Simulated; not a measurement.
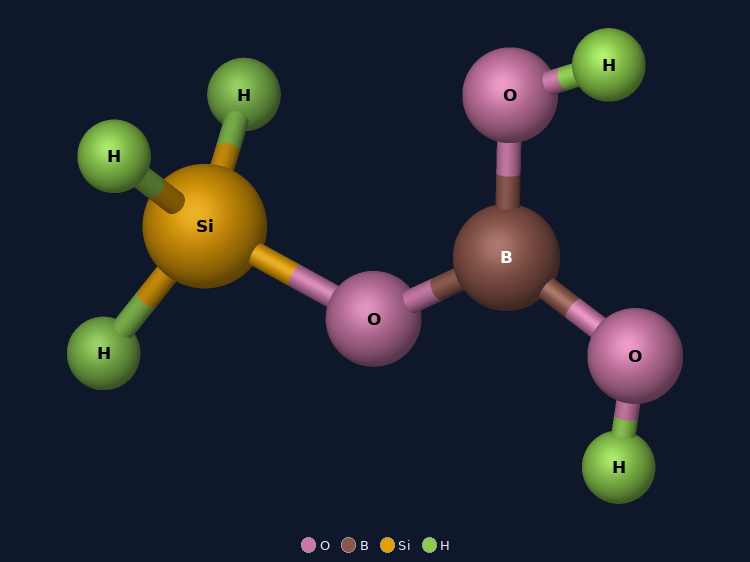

The geometry was computed by an optimisation with PBE0-D4/def2-TZVP. No frequency run is at hand to confirm it as a minimum. Program: an electronic-structure code.

At this fixed geometry, give HOMO energy (eV) at these levels: B3LYP-D4/def2-TZVPP; PBE-D4/def2-TZVPP; PBE0-D4/def2-TZVPP; r2SCAN-D4/def2-TZVPP; ωB97M-V/def2-TZVPP; ωB97X-V/def2-TZVPP.

```
               level  HOMO energy (eV)
 B3LYP-D4/def2-TZVPP             −8.73
   PBE-D4/def2-TZVPP             −7.45
  PBE0-D4/def2-TZVPP             −8.95
r2SCAN-D4/def2-TZVPP             −7.83
  ωB97M-V/def2-TZVPP            −11.26
  ωB97X-V/def2-TZVPP            −11.41
```

Time and hardware: 6 timed runs behind this (inputs of 10 atoms) took 3.4 to 13 s of wall time each (median 6.5 s), on 2 threads of AMD EPYC 7R13. The hosts were shared, and the program was a development build.
